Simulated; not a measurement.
## Ionisation potential and electron affinity of RuIBr (1T monolayer (Janus))

How far do hybrids and GW move each band edge of RuIBr (1T monolayer (Janus)) on an absolute scale?

Calculated with an electronic-structure code; density functionals and G0W0, plane waves, PAW, Coulomb interaction cut off across the vacuum.

### Step 1. The starting structure

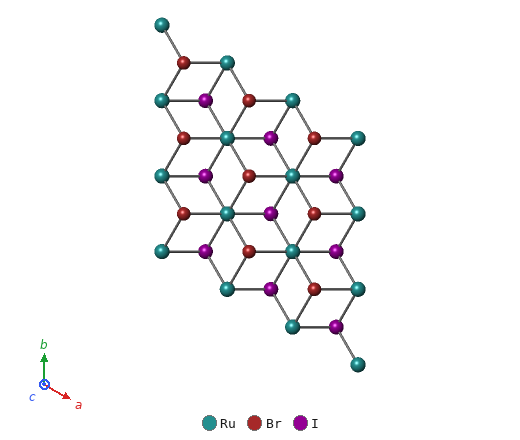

The cell as given, from above (ruthenium teal, bromine red, iodine purple). 3×3×1 cells are drawn. Some periodic images of atoms are drawn too.

The cell holds 3 atoms: 1 Ru, 1 Br and 1 I. Its edges and angles: a = 3.905 Å, b = 3.905 Å, c = 28.700 Å, α = 90.0°, β = 90.0°, γ = 120.0°. Vacuum lies along c.

The structure was relaxed with PBE. The runs that relaxed it are not among those shown. Spin-orbit coupling is left out unless a step names it. The default PAW set here is soft_2. Its files were made with PBE. The Coulomb interaction is cut off across the vacuum.

### Step 2. PBE, 6×6×1 mesh

Levels along a band path, at the cheap level, show where the edges lie and whether the meshes to come will hold them.

This step: DFT, PBE, plane waves, PAW.

input.yaml reads:

```yaml
crystal:
  lattice:
    - [3.9048318682, 0.0, 0.0]
    - [-1.9524159341, 3.3816835953, 0.0]
    - [0.0, 0.0, 28.7]
  atoms:
    - { symbol: Ru, position: [0.0, 0.0, 0.4991747344] }
    - { symbol: Br, position: [0.3333333333, 0.6666666667, 0.547480583] }
    - { symbol: I, position: [0.6666666667, 0.3333333333, 0.452519417] }
  periodic: [true, true, false]
kpoints:
  mp_grid: { grid: [6, 6, 1] }
  band_path:
    path:
      - [0, 0, 0]
      - [0.5, 0, 0]
      - [0.3333333333333, 0.3333333333333, 0]
      - [0, 0, 0]
    npoints: 10
hamiltonian:
  xc: pbe
scf:
  occupations: { method: fermi_dirac, width: 0.02 }
  n_extra_bands: 5
output:
  eigenvalues: true
  write_density: true
  write_potential: true
  elf: true
  volumetric_format: npy
```

On the command line:

```console
dft run input.yaml --threads 8 --pin off --max-ram 13824MiB --backend cpu --events-out ev --progress --plain --runs-dir out
```

Numbers of over 12 decimals in the logs are rounded to 6 here.

The log of the run:

```text
scf.n_extra_bands = 5 over 20 filled bands (N_el = 40.0): the run solves 25 bands
Engine: dft, aarch64-unknown-linux-gnu
Pseudopotentials: kind: paw
Pseudopotential: Ru, paw, valence charge 16, recommended cutoff 420 eV (normal), Ru.paw
Pseudopotential: Br, paw, valence charge 7, recommended cutoff 420 eV (normal), Br.paw
Pseudopotential: I, paw, valence charge 17, recommended cutoff 420 eV (normal), I.paw
Functional definition: PBE
  parameter kappa = 0.804
  parameter beta = 0.066725
  exchange = pbe_x(kappa = kappa, mu = beta*pi^2/3)
  correlation = pbe_c(beta = beta)
Crystal: 3 atoms, lattice volume = 378.981 Å³
Basis set: ecut = 420 eV, 7487 PW (Γ)
Bands: 25, of which v1, the nominal top of the filled ones, is band 20 counted from 1 (19 counted from 0)
Symmetry: 6 space group operations
Space group: P3m1 (ITA 156), of the structure as read, at distance tolerance 7.2e-5 Å
k-points: 7 of 36 (time reversal used)
Non-local potential: Ru, projectors of the file, l = 0: 3, l = 1: 2, l = 2: 2, l = 3: 1
Non-local potential: Br, projectors of the file, l = 0: 2, l = 1: 2, l = 2: 2
Non-local potential: I, projectors of the file, l = 0: 2, l = 1: 2, l = 2: 2, l = 3: 2
PAW form: soft (Blöchl's): semilocal exchange-correlation on the pseudo side does not see the compensation charge
PAW one-centre angular grid: Ru, 590 points (default); XC on 64 Gauss nodes
PAW one-centre angular grid: Br, 110 points (default); XC on 64 Gauss nodes
PAW one-centre angular grid: I, 590 points (default); XC on 64 Gauss nodes
Initial density: superposition of atomic densities (neutral atoms: chi_scale 0, normalization atom), corrected by the library's trained network
Initial wavefunctions: pseudopotential atomic-orbital guess
Functional: x = pbe(κ = 0.804, μ = 0.219515), c = pbe(β = 0.066725)
SCF iter   1: F=—  HF=-16174.848214 eV  |F-HF|=—  |Δ(HF+E_count)|=         —  Δρ=1.74e-3  dr2=1.14e-2  ethr=1.77e-3  ⟨swp⟩=16.4  Hψ=1497  notcnv=0
preconditioner: auto → Resta (q_TF=auto, 1.876 Å⁻¹)  ε∞=2.0  [insulator: Δε(μ)=1.241 eV  Ē_g=8.828 eV  σ=0.020 eV  W_gap=1.00  n_scr=34 (ndim 8)  ℏωp=8.9 eV  f_vac=0.772  D(μ)=0.00/eV (n_scr^D=0)  ε∞_Penn≈2.0  vacuum switching on, ρ_ref=5.7e-3 e/Å³]
SCF iter   2: F=—  HF=-16174.849915 eV  |F-HF|=—  |Δ(HF+E_count)|=   1.70e-3  Δρ=1.02e-3  dr2=7.37e-3  ethr=2.86e-5  ⟨swp⟩=4.9  Hψ=533  notcnv=0  defer=7
SCF iter   3: F=—  HF=-16174.849125 eV  |F-HF|=—  |Δ(HF+E_count)|=   7.90e-4  Δρ=4.56e-4  dr2=6.41e-4  ethr=1.84e-5  ⟨swp⟩=2.9  Hψ=265  notcnv=0  defer=7
SCF iter   4: F=—  HF=-16174.849609 eV  |F-HF|=—  |Δ(HF+E_count)|=   4.84e-4  Δρ=1.67e-4  dr2=1.91e-4  ethr=1.60e-6  ⟨swp⟩=3.3  Hψ=319  notcnv=0  defer=7
SCF iter   5: F=—  HF=-16174.849698 eV  |F-HF|=—  |Δ(HF+E_count)|=   8.92e-5  Δρ=8.64e-5  dr2=4.07e-5  ethr=4.78e-7  ⟨swp⟩=3.0  Hψ=310  notcnv=0  defer=7
SCF iter   6: F=—  HF=-16174.849845 eV  |F-HF|=—  |Δ(HF+E_count)|=   1.47e-4  Δρ=3.19e-5  dr2=2.98e-6  ethr=1.02e-7  ⟨swp⟩=3.1  Hψ=347  notcnv=0  defer=7
SCF iter   7: F=—  HF=-16174.849855 eV  |F-HF|=—  |Δ(HF+E_count)|=   9.54e-6  Δρ=9.82e-6  dr2=4.18e-7  ethr=7.44e-9  ⟨swp⟩=3.3  Hψ=315  notcnv=0  defer=7
SCF iter   8: F=-16174.849856 eV  HF=-16174.849856 eV  |F-HF|=2.17e-8  |Δ(HF+E_count)|=   1.03e-6  Δρ=1.71e-6  dr2=1.15e-8  ethr=2.50e-10  ⟨swp⟩=15.1  Hψ=696  notcnv=0
SCF 1 converged in 8 iterations: F = -16174.849856 eV  dr2 = 1.15e-8
[...]
NSCF: frozen V_eff on 31 k-points
WARN: The output density's exchange-correlation potential varies sharply where the density is thin. Do not read a vacuum level from v_tot or v_xc, or from such a field of the output density. On a cell that repeats whose density bears no net charge and no dipole along the vacuum's axis use v_es (v_loc + v_h of the components); under efield.dipole_correction with no amplitude use v_es + v_field, which holds any externa [...]
SCF converged after 8 iterations
Free energy (F): -16174.849856 eV
Harris-Foulkes:  -16174.849856 eV  (|F-HF|=2.17e-8)
Internal energy: -16174.849856 eV  (E = F + TS)
E sigma→0 (E₀):  -16174.849856 eV
Fermi energy:    -4.145937 eV
--- Per-component energies (eV) ---
  E_band       = -1154.551312
  E_kinetic    = 838.728545
  E_local      = -68521.259446  (includes V_loc(G=0)·N_el)
  E_nonlocal   = 326.665181
  E_hartree    = 33661.922895
  E_xc         = -581.562228
  E_vxc        = -469.459337  (∫ρ·V_xc dr)
  E_paw        = -10526.058536  (= ΣΔE_a)
  E_vpaw       = -653.070166  (= ΣTr[D̂ρ^β])
  E_aug_tail   = -0.000180  (compensation charges beyond the density's cutoff)
  E_ewald      = 28626.713913
  E_smearing   = -0.000000  (= −TS)
  E_closure    = 0.000000  (closes the sum)
  Σ components = -16174.849856   (vs F -16174.849856, Δ=0.00e0)
--- Band table (eV; the first three rows and the last of 7) ---
  k-point 0: bands = [... 16 lower, -6.7586, -5.8625, -5.8625, -4.9676, -2.6725, -2.6725, -1.3232 (-1.3236°), -0.4472, ... 1 higher]
  k-point 1: bands = [... 16 lower, -6.8797, -5.6717, -5.3487, -4.7819, -3.4731, -2.9134, -0.7533 (-0.7546°), 0.0470, ... 1 higher]
  k-point 2: bands = [... 16 lower, -7.3021, -5.7085, -5.1770, -4.8981, -3.3956, -2.9728, -0.3141 (-0.3142°), 0.5729, ... 1 higher]
  k-point 6: bands = [... 16 lower, -8.2748, -5.5537, -5.0036, -4.9598, -3.5270, -3.2158, 0.9055, 1.4495, ... 1 higher]
  ° read free of the cell's end (the report's vacuum.weakly_bound_levels)
```

The job ended after 3.8 s (8 threads of Arm Neoverse V1, shared host; peak memory 0.81 GiB; 24 s of CPU time).

In the SCF lines HF is the Harris–Foulkes energy and dr2 the Hartree energy of the density residual, in eV; the loop may stop once dr2 is under the threshold and the program's other checks hold. Hψ counts applications of the Hamiltonian.

This step gave:

```
filled bands                    : 20
gap                             : 1.147 eV
valence top at                  : k = (0.200, 0.000, 0.000)
conduction bottom at            : k = (0.250, 0.000, 0.000)
least direct gap                : 1.165 eV
cell height                     : 28.70 Å
thickness between outer atoms   : 2.725 Å
ionisation potential (top face) : 5.182 eV
electron affinity (top face)    : 4.034 eV
```

The gap is indirect, with the least direct gap 0.018 eV higher.

Table of planar mean of the electrostatic potential energy by height above the sheet's middle:

| height above the sheet's middle (Å) | planar mean of the electrostatic potential energy (eV) |
| --- | --- |
| -8 | -0.415 |
| -6 | -0.415 |
| -4 | -0.447 |
| -2 | -7.10 |
| 0 | -17.0 |
| 2 | -5.68 |
| 4 | 0.403 |
| 6 | 0.415 |
| 8 | 0.415 |

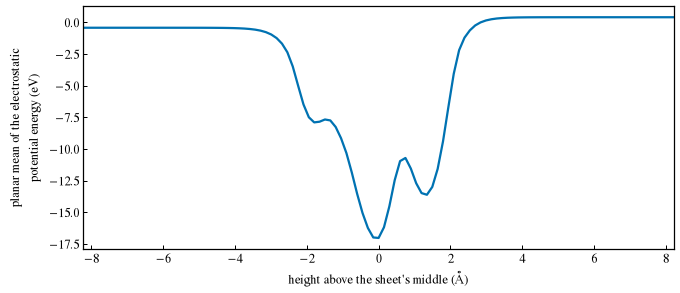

Planar mean of the electrostatic potential energy, plotted against height above the sheet's middle.

### Step 3. r2SCAN, 6×6×1 mesh

r2SCAN sits between gradient functionals and hybrids in what it does to gaps, at little more than semilocal cost.

This step: DFT, r2SCAN, plane waves, PAW.

input.yaml, the sections that differ from step 2:

```yaml
kpoints:
  mp_grid: { grid: [6, 6, 1] }
  band_path:
    path:
      - [0.0, 0.0, 0.0]
      - [0.5, 0.0, 0.0]
      - [0.3333333333, 0.3333333333, 0.0]
      - [0.2, 0.0, 0.0]
      - [0.25, 0.0, 0.0]
    npoints: 1
hamiltonian:
  xc: r2scan
scf:
  occupations: { method: fixed }
  n_extra_bands: 5
# crystal, output: as in step 2
```

The log of the run:

```text
[...]
Crystal: 3 atoms, lattice volume = 378.981 Å³
Basis set: ecut = 500 eV, 9615 PW (Γ), exchange–correlation on 120×120×864 points (64 copies of the dense FFT grid, shifted against one another)
Bands: 25, of which v1, the nominal top of the filled ones, is band 20 counted from 1 (19 counted from 0)
Symmetry: 6 space group operations
[...]
k-points: 7 of 36 (time reversal used)
[...]
SCF iter   1: F=—  HF=-16211.977695 eV  |F-HF|=—  |Δ(HF+E_count)|=         —  Δρ=4.47e-3  dr2=6.88e-2  dr2_τ=1.12e-1  ethr=1.77e-3  ⟨swp⟩=7.7  Hψ=985  notcnv=0  defer=21
[...]
SCF iter   9: F=-16212.031338 eV  HF=-16212.031338 eV  |F-HF|=1.03e-8  |Δ(HF+E_count)|=   2.45e-7  Δρ=1.12e-6  dr2=6.83e-9  dr2_τ=1.82e-10  ethr=2.50e-10  ⟨swp⟩=22.4  Hψ=1217  notcnv=0
SCF 1 converged in 9 iterations: F = -16212.031338 eV  dr2 = 6.83e-9
[...]
NSCF: frozen V_eff on 5 k-points
[...]
SCF converged after 9 iterations
Free energy (F): -16212.031338 eV
[...]
Internal energy: -16212.031338 eV  (E = F + TS)
E sigma→0 (E₀):  -16212.031338 eV
Fermi energy:    -5.138043 eV
[...]
--- Band table (eV; the first three rows and the last of 7) ---
  k-point 0: bands = [... 16 lower, -7.1196, -6.2205, -6.2205, -5.3033, -2.6889, -2.6889, -0.8833 (-0.8853°), -0.1329, ... 1 higher]
  k-point 1: bands = [... 16 lower, -7.2301, -6.0144, -5.7254, -5.1380, -3.4449, -2.9128, -0.3244 (-0.3324°), 0.4166, ... 1 higher]
  k-point 2: bands = [... 16 lower, -7.6616, -6.0299, -5.5778, -5.2830, -3.3551, -2.9640, -0.0176 (-0.0176°), 0.9268, ... 1 higher]
  k-point 6: bands = [... 16 lower, -8.6226, -5.9586, -5.3866, -5.3540, -3.5098, -3.1616, 1.1545, 1.8087, ... 1 higher]
  ° read free of the cell's end (the report's vacuum.weakly_bound_levels)
```

Elapsed: 4.8 s, on 8 threads; peak memory 1.4 GiB; 35 s of CPU time.

Numbers from this step:

```yaml
gap: 1.548 eV
valence_top_at: k = (0.200, 0.000, 0.000)
conduction_bottom_at: k = (0.250, 0.000, 0.000)
least_direct_gap: 1.573 eV
cell_height: 28.70 Å
thickness_between_outer_atoms: 2.725 Å
ionisation_potential_top_face: 5.555 eV
electron_affinity_top_face: 4.008 eV
```

The gap stands +0.40 eV against PBE.

### Step 4. HSE06, 3×3×1 mesh

The screened hybrid is the usual rung above semilocal functionals: a quarter of exact exchange, cut off beyond a few ångström.

This step: DFT, HSE06, plane waves, PAW.

Edit input.yaml of step 3 so:

```diff
@@ -11,3 +11,3 @@
 kpoints:
-  mp_grid: { grid: [6, 6, 1] }
+  mp_grid: { grid: [3, 3, 1] }
   band_path:
@@ -21,3 +21,3 @@
 hamiltonian:
-  xc: r2scan
+  xc: hse06
 scf:
@@ -25,2 +25,3 @@
   n_extra_bands: 5
+  convergence: { dr2_threshold: 1.0e-10 }
 output:
```

The log of the run:

```text
[...]
exact exchange: scf.exx.singularity resolves to wigner_seitz, which cuts the screened interaction at the faces of the exchange supercell's Wigner-Seitz cell, so that each pair interacts once, at the shortest of its separations (the periodic images that this leaves out come, for a point-like exchange hole, to about 0.001 eV on a filled level). The cut falls within the interaction's reach, and what an exchange supercel [...]
[...]
Internal energy: -16183.852361 eV  (E = F + TS)
E sigma→0 (E₀):  -16183.852361 eV
Fermi energy:    -6.069123 eV
[...]
--- Band table (eV) ---
  k-point 0: bands = [... 16 lower, -7.4602, -7.0094, -7.0094, -6.0691, -2.2356, -2.2356, -1.0642, -0.2666, ... 1 higher]
  k-point 1: bands = [... 16 lower, -8.0797, -6.7646, -6.3857, -6.0734, -2.9049, -2.4668, -0.0098, 0.8231, ... 1 higher]
  k-point 2: bands = [... 16 lower, -9.0474, -6.8733, -6.1726, -6.1572, -3.0505, -2.6342, 1.3257, 1.8284, ... 1 higher]
  the weakly bound empty levels are not read free of the cell's end (exact_exchange)
[key lines of the parts left out:]
Free energy (F): -16183.852361 eV
```

Wall time 33 s (8 threads); peak memory 1.2 GiB.

Numbers from this step:

- gap: 2.677 eV
- valence top at: k = (0.200, 0.000, 0.000)
- conduction bottom at: k = (0.250, 0.000, 0.000)
- least direct gap: 2.687 eV
- ionisation potential (top face): 6.243 eV
- electron affinity (top face): 3.567 eV

The gap stands +1.53 eV against PBE.

### Step 5. PBE0, 3×3×1 mesh

PBE0 keeps its quarter of exact exchange at all distances, which suits crystals with ε∞ near 4 best.

This step: DFT, PBE0, plane waves, PAW.

Edit input.yaml of step 4 so:

```diff
@@ -21,3 +21,3 @@
 hamiltonian:
-  xc: hse06
+  xc: pbe0
 scf:
@@ -25,3 +25,2 @@
   n_extra_bands: 5
-  convergence: { dr2_threshold: 1.0e-10 }
 output:
```

The log of the run:

```text
[...]
Crystal: 3 atoms, lattice volume = 378.981 Å³
Basis set: ecut = 420 eV, 7487 PW (Γ)
Bands: 25, of which v1, the nominal top of the filled ones, is band 20 counted from 1 (19 counted from 0)
Symmetry: 6 space group operations
[...]
k-points: 3 of 9 (time reversal used)
[...]
SCF iter   1: F=—  HF=-16174.870122 eV  |F-HF|=—  |Δ(HF+E_count)|=         —  Δρ=2.10e-3  dr2=9.51e-3  ethr=1.77e-3  ⟨swp⟩=16.0  Hψ=412  notcnv=0
[...]
Internal energy: -16182.397404 eV  (E = F + TS)
E sigma→0 (E₀):  -16182.397404 eV
Fermi energy:    -6.475862 eV
[...]
--- Band table (eV) ---
  k-point 0: bands = [... 16 lower, -7.8326, -7.4187, -7.4187, -6.4759, -1.8721, -1.8721, -0.7911, -0.0655, ... 1 higher]
  k-point 1: bands = [... 16 lower, -8.4619, -7.1726, -6.7950, -6.4810, -2.5368, -2.0959, 0.3207, 1.0658, ... 1 higher]
  k-point 2: bands = [... 16 lower, -9.4474, -7.2942, -6.5814, -6.5669, -2.6810, -2.2567, 1.6897, 2.1833, ... 1 higher]
  the weakly bound empty levels are not read free of the cell's end (exact_exchange)
[key lines of the parts left out:]
Free energy (F): -16182.397404 eV
```

Wall time 34 s (8 threads); peak memory 1.2 GiB.

Numbers from this step:

| Item | Value |
| --- | --- |
| gap | 3.388 eV |
| valence top at | k = (0.200, 0.000, 0.000) |
| conduction bottom at | k = (0.200, 0.000, 0.000) |
| least direct gap | 3.388 eV |
| ionisation potential (top face) | 6.627 eV |
| electron affinity (top face) | 3.239 eV |

The gap stands +2.24 eV against PBE.

### Step 6. G0W0@PBE, 102 bands, 6×6×1 mesh

G0W0 replaces the xc potential by the self-energy, built once from these orbitals. Only a window of levels is corrected, while the sums run over the empty bands that the input names.

This step: G0W0 on PBE, plane waves, PAW.

input.yaml reads:

```yaml
crystal:
  lattice:
    - [3.9048318682, 0.0, 0.0]
    - [-1.9524159341, 3.3816835953, 0.0]
    - [0.0, 0.0, 28.7]
  atoms:
    - { symbol: Ru, position: [0.0, 0.0, 0.4991747344] }
    - { symbol: Br, position: [0.3333333333, 0.6666666667, 0.547480583] }
    - { symbol: I, position: [0.6666666667, 0.3333333333, 0.452519417] }
  periodic: [true, true, false]
kpoints:
  mp_grid: { grid: [6, 6, 1] }
hamiltonian:
  xc: pbe
scf:
  occupations: { method: fixed }
gw:
  n_empty_bands: 82
  ecut_chi: 21.0
  qp_bands: [v2, c2]
  qp_kpoints: band_edges
  screening: { model: contour_deformation }
```

The log of the run:

```text
[...]
Crystal: 3 atoms, lattice volume = 378.981 Å³
Basis set: ecut = 420 eV, 7487 PW (Γ)
Bands: 24, of which v1, the nominal top of the filled ones, is band 20 counted from 1 (19 counted from 0)
Symmetry: 6 space group operations
[...]
k-points: 7 of 36 (time reversal used)
[...]
5    22     -3.0451   -16.9302    -3.9818   -22.2400  0.6715    -1.4523    -1.7170  root ?
     6    19     -5.0036   -26.2525     3.9562   -22.5979  0.6672    -4.7074    -4.7020  root
     6    20     -4.9597   -26.3792     4.1636   -22.4719  0.6671    -4.7074    -4.7034  root
     6    21     -3.5269   -16.2128    -3.5339   -21.0555  0.6932    -2.0039    -2.2180  root ?
     6    22     -3.2158   -16.4677    -3.9412   -21.7623  0.6824    -1.6050    -1.8624  root ?
[key lines of the parts left out:]
SCF converged after 8 iterations
Free energy (F): -16174.849856 eV
Fermi energy:    -4.781830 eV
```

Run time: 14 s. Hardware: 8 threads; peak memory 1.5 GiB; 1.8 min of CPU time.

This step gave:

- bands summed: 102
- plane waves in the screening matrix: 99
- G0W0 gap on the mesh: 2.265 eV
- k of the valence top: 0, 0.1667, 0
- k of the conduction bottom: 0, 0.1667, 0
- starting gap on the mesh: 1.255 eV
- least direct G0W0 gap on the computed points: 2.265 eV

The gap on the mesh goes from 1.25 eV to 2.26 eV, a correction of +1.01 eV, though a band edge has moved to another state. The program marks an edge row as in doubt. The start differs from the 1.15 eV found before because this mesh misses an edge.

### Step 7. G0W0@PBE, 254 bands, 6×6×1 mesh

Bands and screening cutoff are moved together, since each hides the error of the other.

Edit input.yaml of step 6 so:

```diff
@@ -17,4 +17,4 @@
 gw:
-  n_empty_bands: 82
-  ecut_chi: 21.0
+  n_empty_bands: 234
+  ecut_chi: 42.0
   qp_bands: [v2, c2]
```

The log of the run:

```text
[...]
Crystal: 3 atoms, lattice volume = 378.981 Å³
Basis set: ecut = 420 eV, 7487 PW (Γ)
Bands: 24, of which v1, the nominal top of the filled ones, is band 20 counted from 1 (19 counted from 0)
Symmetry: 6 space group operations
[...]
k-points: 7 of 36 (time reversal used)
[...]
5    22     -3.0451   -16.9302    -4.2586   -22.2400  0.6614    -1.8377    -1.9937  root ?
     6    19     -5.0036   -26.2525     3.8409   -22.5979  0.6559    -4.8194    -4.8172  root
     6    20     -4.9597   -26.3792     4.0650   -22.4719  0.6558    -4.8036    -4.8020  root
     6    21     -3.5269   -16.2128    -3.7974   -21.0555  0.6830    -2.3552    -2.4816  root ?
     6    22     -3.2158   -16.4677    -4.2428   -21.7623  0.6724    -2.0038    -2.1640  root ?
[key lines of the parts left out:]
SCF converged after 8 iterations
Free energy (F): -16174.849856 eV
Fermi energy:    -4.781830 eV
```

The job ended after 48 s (8 threads; peak memory 3.8 GiB; 6 min of CPU time).

Numbers from this step:

```
bands summed                                 : 254
plane waves in the screening matrix          : 223
G0W0 gap on the mesh                         : 2.177 eV
k of the valence top                         : 0, 0.1667, 0
k of the conduction bottom                   : 0.3333, 0.3333, 0
starting gap on the mesh                     : 1.255 eV
least direct G0W0 gap on the computed points : 2.191 eV
```

Against the run with 6×6×1 mesh, 82 empty bands, screening to 21 eV, the gap moves by −0.09 eV.

[end of part 1 of 2]

[Paths, hosts, dates, memory and timing lines, banners, echoed tables and standing remarks are left out of the program output.]

[Logs are printed without paths, hosts, clocks, repeated set-up lines and the standing remarks that a program may print on its own settings, such as how far it seeks lower states.]

[Runs of the session that timed out or met a known fault of the program may be left out.]

[Cells called generated may have been cut or substituted from an entry of the Crystallography Open Database or the Materials Project.]

[Hosts, paths, dates, database ids (printed as entryN), source tags and the programs' standing remarks are cut or masked in the printed files.]
